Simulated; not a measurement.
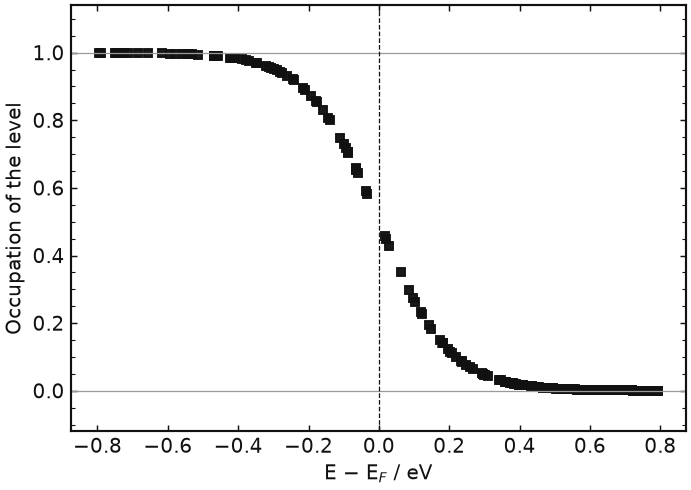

Occupations of the one-electron levels of the k mesh against their energy, from a run on Ce₂Sb₅ (defect cell), 7 atoms in the cell, with the program.

Name the smearing function and its width.

Answer. Fermi-Dirac smearing with a width of 0.1 eV. The occupations stay between 0 and 1 and have long exponential tails; the slope at the Fermi level is 1/(4 × width).

The run behind this (7 atoms in its input) needed 5 min on one thread of Intel Xeon 6975P-C (Granite Rapids), with a peak memory of 1.3 GiB. The host was shared with other jobs. The program was a development build.
